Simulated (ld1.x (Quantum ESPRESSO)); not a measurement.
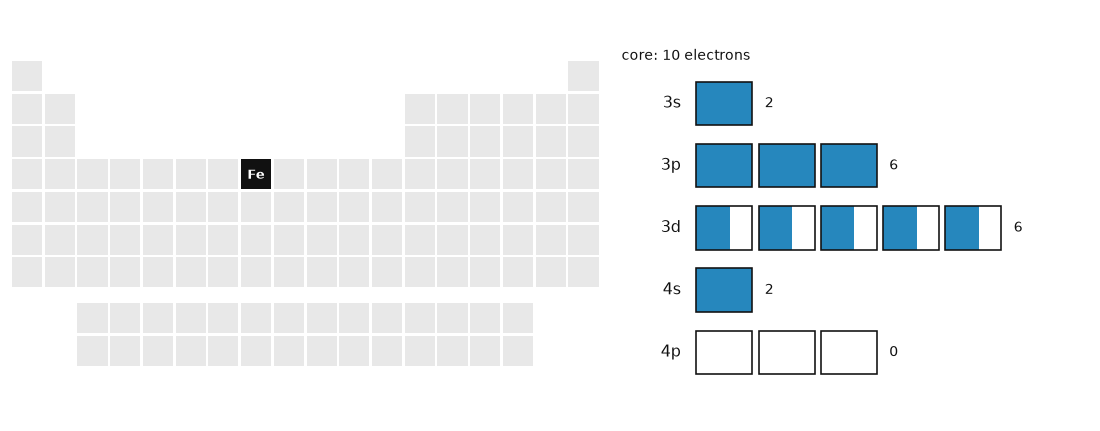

Left, the place of iron in the periodic table; right, the valence shells of the reference configuration: a box for each of the 2l + 1 orbitals, shaded by the share of the shell that is filled, with the electron count at the right.

# Pseudopotential generation for Fe (part 1 of 2)

- system: iron (Fe, Z = 26), core [Ne], reference valence 3s2 3p6 3d6 4s2 4p0, valence charge 16.
- method: ultrasoft potential, BP86, fully relativistic, made with ld1.x (Quantum ESPRESSO) 7.5

### The program's output
```
     Program LD1 v.7.5
     --------------------------- All-electron run ----------------------------

     Fe
     dirac relativistic calculation

     atomic number is 26.00
     dft =BP   lsd =0 sic =0 latt =0  beta=0.20 tr2=1.0E-14
     Exchange-correlation= BP
                           (   1   1   1   1   0   0   0)
     mesh =1191 r(mesh) = 101.18024 a.u. xmin = -7.00 dx = 0.01250
     1 Ry =  13.60569312 eV, c = 137.03599908

     n l j   nl                  e(Ry)          e(Ha)          e(eV)
     Spin orbit split results
     1 0 0.5 1S 1( 2.00)      -514.4862      -257.2431     -6999.9417
     2 0 0.5 2S 1( 2.00)       -60.2626       -30.1313      -819.9140
     2 1 0.5 2P 1( 2.00)       -51.9609       -25.9805      -706.9646
     2 1 1.5 2P 1( 4.00)       -51.0431       -25.5215      -694.4767
     3 0 0.5 3S 1( 2.00)        -6.9155        -3.4578       -94.0905
     3 1 0.5 3P 1( 2.00)        -4.4957        -2.2479       -61.1677
     3 1 1.5 3P 1( 4.00)        -4.3822        -2.1911       -59.6226
     3 2 1.5 3D 1( 2.40)        -0.5688        -0.2844        -7.7385
     3 2 2.5 3D 1( 3.60)        -0.5576        -0.2788        -7.5863
     4 0 0.5 4S 1( 2.00)        -0.4012        -0.2006        -5.4593
     4 1 0.5 4P 1( 0.00)        -0.1068        -0.0534        -1.4524
     4 1 1.5 4P 1( 0.00)        -0.1033        -0.0517        -1.4061
     Averaged results
     1 0     1S 1( 2.00)      -514.4862      -257.2431     -6999.9417
     2 0     2S 1( 2.00)       -60.2626       -30.1313      -819.9140
     2 1     2P 1( 6.00)       -51.3490       -25.6745      -698.6393
     3 0     3S 1( 2.00)        -6.9155        -3.4578       -94.0905
     3 1     3P 1( 6.00)        -4.4200        -2.2100       -60.1376
     3 2     3D 1( 6.00)        -0.5621        -0.2810        -7.6472
     4 0     4S 1( 2.00)        -0.4012        -0.2006        -5.4593
     4 1     4P 1( 0.00)        -0.1045        -0.0522        -1.4216

     final scf error:  4.7E-15 reached in  29 iterations

     Etot =   -2545.830487 Ry,   -1272.915243 Ha,  -34637.788349 eV

     Ekin =    2581.194632 Ry,    1290.597316 Ha,   35118.942048 eV
     Encl =   -6091.805756 Ry,   -3045.902878 Ha,  -82883.239686 eV
     Eh   =    1076.834767 Ry,     538.417384 Ha,   14651.083384 eV
     Exc  =    -112.054129 Ry,     -56.027065 Ha,   -1524.574095 eV

     normalization and overlap integrals

     s(1S/1S) =  1.000000  <r> =   0.0584  <r2> =    0.0046  r(max) =   0.0385
     s(2S/2S) =  1.000000  <r> =   0.2667  <r2> =    0.0841  r(max) =   0.2213
     s(2P/2P) =  1.000000  <r> =   0.2334  <r2> =    0.0671  r(max) =   0.1790
     s(2P/2P) =  1.000000  <r> =   0.2365  <r2> =    0.0687  r(max) =   0.1812
     s(3S/3S) =  1.000000  <r> =   0.8104  <r2> =    0.7587  r(max) =   0.6990
     s(3P/3P) =  1.000000  <r> =   0.8513  <r2> =    0.8559  r(max) =   0.7078
     s(3P/3P) =  1.000000  <r> =   0.8608  <r2> =    0.8750  r(max) =   0.7167
     s(3D/3D) =  1.000000  <r> =   1.1376  <r2> =    1.7539  r(max) =   0.7078
     s(3D/3D) =  1.000000  <r> =   1.1447  <r2> =    1.7778  r(max) =   0.7078
     s(4S/4S) =  1.000000  <r> =   2.9715  <r2> =   10.2704  r(max) =   2.4095
     s(4P/4P) =  1.000000  <r> =   4.3079  <r2> =   22.3919  r(max) =   3.2933
     s(4P/4P) =  1.000000  <r> =   4.3629  <r2> =   22.9748  r(max) =   3.3348

     ------------------------ End of All-electron run ------------------------

     --------------------- Generating US pseudopotential ---------------------

      Generating local potential from pseudized AE potential:
      Matching radius rcloc =   1.4600

      Local pseudo, rcloc= 1.443 Estimated cut-off energy=    11.92 Ry

      Computing core charge for nlcc:

       r > 1.31 : true rho core
      Core charge pseudized with two Bessel functions
      Integrated core pseudo-charge :   0.00

     Fully relativistic calculation: |psi|^2

     Wfc 3S LC norm =  0.99965089 SC norm =  0.00034881 missing  0.00000030

     Wfc 4S LC norm =  0.99996940 SC norm =  0.00002718 missing  0.00000342

     Wfc 3P LC norm =  0.99969125 SC norm =  0.00030852 missing  0.00000023

     Wfc 3P LC norm =  0.99969661 SC norm =  0.00030251 missing  0.00000088

     Wfc 4P LC norm =  0.99998557 SC norm =  0.00001277 missing  0.00000167

     Wfc 4P LC norm =  0.99998591 SC norm =  0.00000987 missing  0.00000422

     Wfc 3D LC norm =  0.99981124 SC norm =  0.00018873 missing  0.00000003

     Wfc 3D LC norm =  0.99981280 SC norm =  0.00018176 missing  0.00000544
      Wfc-us  3S rcutus= 1.517  Estimated cut-off energy=    24.19 Ry
      Wfc-us  4S rcutus= 1.517  Estimated cut-off energy=    49.95 Ry
      Wfc-us  3P rcutus= 1.408  Estimated cut-off energy=    42.54 Ry
      Wfc-us  3P rcutus= 1.408  Estimated cut-off energy=    42.46 Ry
      Wfc-us  4P rcutus= 1.408  Estimated cut-off energy=    79.48 Ry
      Wfc-us  4P rcutus= 1.408  Estimated cut-off energy=    79.12 Ry
      Wfc-us  3D rcutus= 1.595  Estimated cut-off energy=    45.69 Ry
      Wfc-us  3D rcutus= 1.595  Estimated cut-off energy=    45.67 Ry
      Wfc-us  3D rcutus= 1.595  Estimated cut-off energy=    50.77 Ry
      Wfc-us  3D rcutus= 1.595  Estimated cut-off energy=    50.50 Ry

     Q pseudized with Bessel functions
     Expected ecutrho=     245.8869 due to l1=  2   l2=  2

     ------------------- End of pseudopotential generation -------------------

     --------------------------- All-electron run ----------------------------

     Fe
     dirac relativistic calculation

     atomic number is 26.00
     dft =BP   lsd =0 sic =0 latt =0  beta=0.20 tr2=1.0E-14
     Exchange-correlation= BP
                           (   1   1   1   1   0   0   0)
     mesh =1191 r(mesh) = 101.18024 a.u. xmin = -7.00 dx = 0.01250
     1 Ry =  13.60569312 eV, c = 137.03599908

     n l j   nl                  e(Ry)          e(Ha)          e(eV)
     Spin orbit split results
     1 0 0.5 1S 1( 2.00)      -514.4862      -257.2431     -6999.9417
     2 0 0.5 2S 1( 2.00)       -60.2626       -30.1313      -819.9140
     2 1 0.5 2P 1( 2.00)       -51.9609       -25.9805      -706.9646
     2 1 1.5 2P 1( 4.00)       -51.0431       -25.5215      -694.4767
     3 0 0.5 3S 1( 2.00)        -6.9155        -3.4578       -94.0905
     3 1 0.5 3P 1( 2.00)        -4.4957        -2.2479       -61.1677
     3 1 1.5 3P 1( 4.00)        -4.3822        -2.1911       -59.6226
     3 2 1.5 3D 1( 2.40)        -0.5688        -0.2844        -7.7385
     3 2 2.5 3D 1( 3.60)        -0.5576        -0.2788        -7.5863
     4 0 0.5 4S 1( 2.00)        -0.4012        -0.2006        -5.4593
     4 1 0.5 4P 1( 0.00)        -0.1068        -0.0534        -1.4524
     4 1 1.5 4P 1( 0.00)        -0.1033        -0.0517        -1.4061
     Averaged results
     1 0     1S 1( 2.00)      -514.4862      -257.2431     -6999.9417
     2 0     2S 1( 2.00)       -60.2626       -30.1313      -819.9140
     2 1     2P 1( 6.00)       -51.3490       -25.6745      -698.6393
     3 0     3S 1( 2.00)        -6.9155        -3.4578       -94.0905
     3 1     3P 1( 6.00)        -4.4200        -2.2100       -60.1376
     3 2     3D 1( 6.00)        -0.5621        -0.2810        -7.6472
     4 0     4S 1( 2.00)        -0.4012        -0.2006        -5.4593
     4 1     4P 1( 0.00)        -0.1045        -0.0522        -1.4216

     final scf error:  4.7E-15 reached in  29 iterations

     Etot =   -2545.830487 Ry,   -1272.915243 Ha,  -34637.788349 eV

     Ekin =    2581.194632 Ry,    1290.597316 Ha,   35118.942048 eV
     Encl =   -6091.805756 Ry,   -3045.902878 Ha,  -82883.239686 eV
     Eh   =    1076.834767 Ry,     538.417384 Ha,   14651.083384 eV
     Exc  =    -112.054129 Ry,     -56.027065 Ha,   -1524.574095 eV

     normalization and overlap integrals

     s(1S/1S) =  1.000000  <r> =   0.0584  <r2> =    0.0046  r(max) =   0.0385
     s(2S/2S) =  1.000000  <r> =   0.2667  <r2> =    0.0841  r(max) =   0.2213
     s(2P/2P) =  1.000000  <r> =   0.2334  <r2> =    0.0671  r(max) =   0.1790
     s(2P/2P) =  1.000000  <r> =   0.2365  <r2> =    0.0687  r(max) =   0.1812
     s(3S/3S) =  1.000000  <r> =   0.8104  <r2> =    0.7587  r(max) =   0.6990
     s(3P/3P) =  1.000000  <r> =   0.8513  <r2> =    0.8559  r(max) =   0.7078
     s(3P/3P) =  1.000000  <r> =   0.8608  <r2> =    0.8750  r(max) =   0.7167
     s(3D/3D) =  1.000000  <r> =   1.1376  <r2> =    1.7539  r(max) =   0.7078
     s(3D/3D) =  1.000000  <r> =   1.1447  <r2> =    1.7778  r(max) =   0.7078
     s(4S/4S) =  1.000000  <r> =   2.9715  <r2> =   10.2704  r(max) =   2.4095
     s(4P/4P) =  1.000000  <r> =   4.3079  <r2> =   22.3919  r(max) =   3.2933
     s(4P/4P) =  1.000000  <r> =   4.3629  <r2> =   22.9748  r(max) =   3.3348

     ------------------------ End of All-electron run ------------------------

     Computing logarithmic derivative in   1.75185
     Computing logarithmic derivative in   1.75185
     Computing the partial wave expansion
     R is outside the sphere for l=    0 j= 0.50
     R is outside the sphere for l=    0 j= 0.50
     R is outside the sphere for l=    1 j= 0.50
     R is outside the sphere for l=    1 j= 0.50
     R is outside the sphere for l=    1 j= 1.50
     R is outside the sphere for l=    1 j= 1.50
     R is outside the sphere for l=    2 j= 1.50
     R is outside the sphere for l=    2 j= 1.50
     R is outside the sphere for l=    2 j= 2.50
     R is outside the sphere for l=    2 j= 2.50

     ---------------------- Testing the pseudopotential ----------------------

     Fe
     dirac relativistic calculation

     atomic number is 26.00   valence charge is 16.00
     dft =BP   lsd =0 sic =0 latt =0  beta=0.20 tr2=1.0E-14
     mesh =1191 r(mesh) = 101.18024 xmin = -7.00 dx = 0.01250

     n l  j  nl             e AE (Ry)       e PS (Ry)    De AE-PS (Ry)
     1 0 0.5 3S   1( 2.00)       -6.91552       -6.91552       -0.00000
     2 1 0.5 3P   1( 2.00)       -4.49574       -4.49574       -0.00000
     2 1 1.5 3P   1( 4.00)       -4.38218       -4.38218        0.00000
     3 2 1.5 3D   1( 2.40)       -0.56877       -0.56877       -0.00000
     3 2 2.5 3D   1( 3.60)       -0.55759       -0.55759        0.00000
     2 0 0.5 4S   1( 2.00)       -0.40125       -0.40125       -0.00000
     3 1 0.5 4P   1( 0.00)       -0.10675       -0.10674       -0.00001
     3 1 1.5 4P   1( 0.00)       -0.10335       -0.10335       -0.00000

     eps = 9.9E-15  iter = 11

     Etot =   -2545.830487 Ry,   -1272.915243 Ha,  -34637.788349 eV
     Etotps =  -249.480247 Ry,    -124.740124 Ha,   -3394.351683 eV

     Ekin =      61.321017 Ry,      30.660508 Ha,     834.314936 eV
     Encl =    -512.375147 Ry,    -256.187573 Ha,   -6971.219011 eV
     Ehrt =     212.768056 Ry,     106.384028 Ha,    2894.856880 eV
     Ecxc =     -25.869299 Ry,     -12.934649 Ha,    -351.969742 eV
     (Ecc =      -0.000843 Ry,      -0.000422 Ha,      -0.011472 eV)
     Epseu=      14.675125 Ry,       7.337563 Ha,     199.665253 eV

     ---------------------- End of pseudopotential test ----------------------
```

### Output of the test run (extracts)
```
     ---------------------- Testing the pseudopotential ----------------------

     Fe
     dirac relativistic calculation

     atomic number is 26.00   valence charge is 16.00
     dft =BP   lsd =0 sic =0 latt =0  beta=0.20 tr2=1.0E-14
     mesh =1191 r(mesh) = 101.18024 xmin = -7.00 dx = 0.01250

     n l  j  nl             e AE (Ry)       e PS (Ry)    De AE-PS (Ry)
     1 0 0.5 3S   1( 2.00)       -6.91552       -6.91552       -0.00000
     2 1 0.5 3P   1( 2.00)       -4.49574       -4.49574       -0.00000
     2 1 1.5 3P   1( 4.00)       -4.38218       -4.38218        0.00000
     3 2 1.5 3D   1( 2.40)       -0.56877       -0.56877       -0.00000
     3 2 2.5 3D   1( 3.60)       -0.55759       -0.55759        0.00000
     2 0 0.5 4S   1( 2.00)       -0.40125       -0.40125       -0.00000
     3 1 0.5 4P   1( 0.00)       -0.10675       -0.10674       -0.00001
     3 1 1.5 4P   1( 0.00)       -0.10335       -0.10335       -0.00000

     eps = 3.9E-15  iter = 11

     Etot =   -2545.830487 Ry,   -1272.915243 Ha,  -34637.788349 eV
     Etotps =  -249.480247 Ry,    -124.740123 Ha,   -3394.351675 eV

     Ekin =      61.321017 Ry,      30.660509 Ha,     834.314944 eV
     Encl =    -512.375147 Ry,    -256.187573 Ha,   -6971.219009 eV
     Ehrt =     212.768056 Ry,     106.384028 Ha,    2894.856879 eV
     Ecxc =     -25.869299 Ry,     -12.934649 Ha,    -351.969742 eV
     (Ecc =      -0.000843 Ry,      -0.000422 Ha,      -0.011472 eV)
     Epseu=      14.675125 Ry,       7.337563 Ha,     199.665253 eV

     ---------------------- End of pseudopotential test ----------------------

     ---------------------- Testing the pseudopotential ----------------------

     Fe
     dirac relativistic calculation

     atomic number is 26.00   valence charge is 16.00
     dft =BP   lsd =0 sic =0 latt =0  beta=0.20 tr2=1.0E-14
     mesh =1191 r(mesh) = 101.18024 xmin = -7.00 dx = 0.01250

     n l  j  nl             e AE (Ry)       e PS (Ry)    De AE-PS (Ry)
     1 0 0.5 3S   1( 2.00)       -7.54406       -7.54407        0.00001
     2 1 0.5 3P   1( 2.00)       -5.12507       -5.12477       -0.00030
     2 1 1.5 3P   1( 4.00)       -5.01171       -5.01139       -0.00032
     3 2 1.5 3D   1( 2.40)       -1.19174       -1.19211        0.00037
     3 2 2.5 3D   1( 3.60)       -1.18039       -1.18076        0.00037
     2 0 0.5 4S   1( 1.00)       -0.92119       -0.92112       -0.00007
     3 1 0.5 4P   1( 0.00)       -0.55286       -0.55293        0.00006
     3 1 1.5 4P   1( 0.00)       -0.54663       -0.54670        0.00007

     eps = 7.2E-15  iter = 14

     Etot =   -2545.174760 Ry,   -1272.587380 Ha,  -34628.866729 eV
     Etotps =  -248.824550 Ry,    -124.412275 Ha,   -3385.430475 eV
     dEtot_ae =       0.655727 Ry
     dEtot_ps =       0.655696 Ry,   Delta E=       0.000031 Ry

     Ekin =      59.449775 Ry,      29.724887 Ha,     808.855389 eV
     Encl =    -502.385086 Ry,    -251.192543 Ha,   -6835.297308 eV
     Ehrt =     203.109353 Ry,     101.554676 Ha,    2763.443523 eV
     Ecxc =     -25.495085 Ry,     -12.747543 Ha,    -346.878306 eV
     (Ecc =      -0.000843 Ry,      -0.000422 Ha,      -0.011472 eV)
     Epseu=      16.496493 Ry,       8.248247 Ha,     224.446227 eV

     ---------------------- End of pseudopotential test ----------------------

     ---------------------- Testing the pseudopotential ----------------------

     Fe
     dirac relativistic calculation

     atomic number is 26.00   valence charge is 16.00
     dft =BP   lsd =0 sic =0 latt =0  beta=0.20 tr2=1.0E-14
     mesh =1191 r(mesh) = 101.18024 xmin = -7.00 dx = 0.01250

     n l  j  nl             e AE (Ry)       e PS (Ry)    De AE-PS (Ry)
     1 0 0.5 3S   1( 2.00)       -8.26733       -8.26735        0.00002
     2 1 0.5 3P   1( 2.00)       -5.84890       -5.84815       -0.00075
     2 1 1.5 3P   1( 4.00)       -5.73574       -5.73494       -0.00080
     3 2 1.5 3D   1( 2.40)       -1.90292       -1.90387        0.00095
     3 2 2.5 3D   1( 3.60)       -1.89131       -1.89224        0.00094
     2 0 0.5 4S   1( 0.00)       -1.47312       -1.47288       -0.00024
     3 1 0.5 4P   1( 0.00)       -1.03747       -1.03771        0.00024
     3 1 1.5 4P   1( 0.00)       -1.02830       -1.02855        0.00024

     eps = 8.0E-15  iter = 14

     Etot =   -2543.976209 Ry,   -1271.988104 Ha,  -34612.559605 eV
     Etotps =  -247.626146 Ry,    -123.813073 Ha,   -3369.125356 eV
     dEtot_ae =       1.854278 Ry
     dEtot_ps =       1.854100 Ry,   Delta E=       0.000178 Ry

     Ekin =      56.121187 Ry,      28.060594 Ha,     763.567650 eV
     Encl =    -490.896769 Ry,    -245.448384 Ha,   -6678.990789 eV
     Ehrt =     192.659437 Ry,      96.329719 Ha,    2621.265182 eV
     Ecxc =     -25.125438 Ry,     -12.562719 Ha,    -341.849003 eV
     (Ecc =      -0.000843 Ry,      -0.000422 Ha,      -0.011472 eV)
     Epseu=      19.615436 Ry,       9.807718 Ha,     266.881604 eV

     ---------------------- End of pseudopotential test ----------------------

     ---------------------- Testing the pseudopotential ----------------------

     Fe
     dirac relativistic calculation

     atomic number is 26.00   valence charge is 16.00
     dft =BP   lsd =0 sic =0 latt =0  beta=0.20 tr2=1.0E-14
     mesh =1191 r(mesh) = 101.18024 xmin = -7.00 dx = 0.01250

     n l  j  nl             e AE (Ry)       e PS (Ry)    De AE-PS (Ry)
     1 0 0.5 3S   1( 2.00)       -9.64042       -9.63794       -0.00248
     2 1 0.5 3P   1( 2.00)       -7.20581       -7.20461       -0.00120
     2 1 1.5 3P   1( 4.00)       -7.08950       -7.08842       -0.00108
     3 2 1.5 3D   1( 2.00)       -3.18782       -3.18448       -0.00334
     3 2 2.5 3D   1( 3.00)       -3.17470       -3.17142       -0.00329
     2 0 0.5 4S   1( 0.00)       -2.27128       -2.27142        0.00014
     3 1 0.5 4P   1( 0.00)       -1.74789       -1.74639       -0.00150
     3 1 1.5 4P   1( 0.00)       -1.73436       -1.73289       -0.00146

     eps = 8.5E-15  iter = 10

     Etot =   -2541.456194 Ry,   -1270.728097 Ha,  -34578.273055 eV
     Etotps =  -245.106935 Ry,    -122.553468 Ha,   -3334.849744 eV
     dEtot_ae =       4.374293 Ry
     dEtot_ps =       4.373311 Ry,   Delta E=       0.000982 Ry

     Ekin =      55.370198 Ry,      27.685099 Ha,     753.349927 eV
     Encl =    -468.279350 Ry,    -234.139675 Ha,   -6371.265134 eV
     Ehrt =     174.388687 Ry,      87.194344 Ha,    2372.678961 eV
     Ecxc =     -23.906520 Ry,     -11.953260 Ha,    -325.264769 eV
     (Ecc =      -0.000843 Ry,      -0.000422 Ha,      -0.011472 eV)
     Epseu=      17.320049 Ry,       8.660024 Ha,     235.651270 eV

     ---------------------- End of pseudopotential test ----------------------

     ---------------------- Testing the pseudopotential ----------------------

     Fe
     dirac relativistic calculation

     atomic number is 26.00   valence charge is 16.00
     dft =BP   lsd =0 sic =0 latt =0  beta=0.20 tr2=1.0E-14
     mesh =1191 r(mesh) = 101.18024 xmin = -7.00 dx = 0.01250

     n l  j  nl             e AE (Ry)       e PS (Ry)    De AE-PS (Ry)
     1 0 0.5 3S   1( 2.00)       -7.04284       -7.04341        0.00058
     2 1 0.5 3P   1( 2.00)       -4.62330       -4.62399        0.00068
     2 1 1.5 3P   1( 4.00)       -4.50984       -4.51042        0.00059
     3 2 1.5 3D   1( 2.40)       -0.69191       -0.69250        0.00059
     3 2 2.5 3D   1( 3.60)       -0.68062       -0.68120        0.00058
     2 0 0.5 4S   1( 1.00)       -0.47964       -0.47966        0.00002
     3 1 0.5 4P   1( 0.33)       -0.16885       -0.16875       -0.00010
     3 1 1.5 4P   1( 0.67)       -0.16492       -0.16484       -0.00008

     eps = 5.0E-15  iter = 10

     Etot =   -2545.525717 Ry,   -1272.762858 Ha,  -34633.641742 eV
     Etotps =  -249.175434 Ry,    -124.587717 Ha,   -3390.204490 eV
     dEtot_ae =       0.304770 Ry
     dEtot_ps =       0.304813 Ry,   Delta E=      -0.000043 Ry

     Ekin =      60.309265 Ry,      30.154633 Ha,     820.549355 eV
     Encl =    -510.350589 Ry,    -255.175294 Ha,   -6943.673498 eV
     Ehrt =     210.821439 Ry,     105.410720 Ha,    2868.371804 eV
     Ecxc =     -25.771653 Ry,     -12.885826 Ha,    -350.641202 eV
     (Ecc =      -0.000843 Ry,      -0.000422 Ha,      -0.011472 eV)
     Epseu=      15.816104 Ry,       7.908052 Ha,     215.189052 eV

     ---------------------- End of pseudopotential test ----------------------

     ---------------------- Testing the pseudopotential ----------------------

     Fe
     dirac relativistic calculation

     atomic number is 26.00   valence charge is 16.00
     dft =BP   lsd =0 sic =0 latt =0  beta=0.20 tr2=1.0E-14
     mesh =1191 r(mesh) = 101.18024 xmin = -7.00 dx = 0.01250

     n l  j  nl             e AE (Ry)       e PS (Ry)    De AE-PS (Ry)
     1 0 0.5 3S   1( 2.00)      -11.20535      -11.20099       -0.00436
     2 1 0.5 3P   1( 2.00)       -8.75098       -8.75018       -0.00080
     2 1 1.5 3P   1( 4.00)       -8.63033       -8.62989       -0.00045
     3 2 1.5 3D   1( 1.60)       -4.66988       -4.65989       -0.00999  !
     3 2 2.5 3D   1( 2.40)       -4.65519       -4.64535       -0.00984  !
     2 0 0.5 4S   1( 0.00)       -3.17417       -3.17352       -0.00065
     3 1 0.5 4P   1( 0.00)       -2.57290       -2.56105       -0.01185  !
     3 1 1.5 4P   1( 0.00)       -2.55481       -2.54305       -0.01176  !

     eps = 9.4E-15  iter = 27

     Etot =   -2537.550754 Ry,   -1268.775377 Ha,  -34525.136841 eV
     Etotps =  -241.208090 Ry,    -120.604045 Ha,   -3281.803255 eV
     dEtot_ae =       8.279733 Ry
     dEtot_ps =       8.272156 Ry,   Delta E=       0.007577 Ry

     Ekin =      55.358667 Ry,      27.679334 Ha,     753.193035 eV
     Encl =    -442.275877 Ry,    -221.137939 Ha,   -6017.469862 eV
     Ehrt =     154.928871 Ry,      77.464436 Ha,    2107.914675 eV
     Ecxc =     -22.445530 Ry,     -11.222765 Ha,    -305.386992 eV
     (Ecc =      -0.000843 Ry,      -0.000422 Ha,      -0.011472 eV)
     Epseu=      13.225779 Ry,       6.612889 Ha,     179.945890 eV

     ---------------------- End of pseudopotential test ----------------------
```

(Continued in part 2.) Outcome of the run: generated, but the overlap operator is not positive, so unusable; the Bessel test doesn't meet the 3d5/2 level.

Timing: the calculation behind this took 2 s of wall time on one thread (processor not recorded).
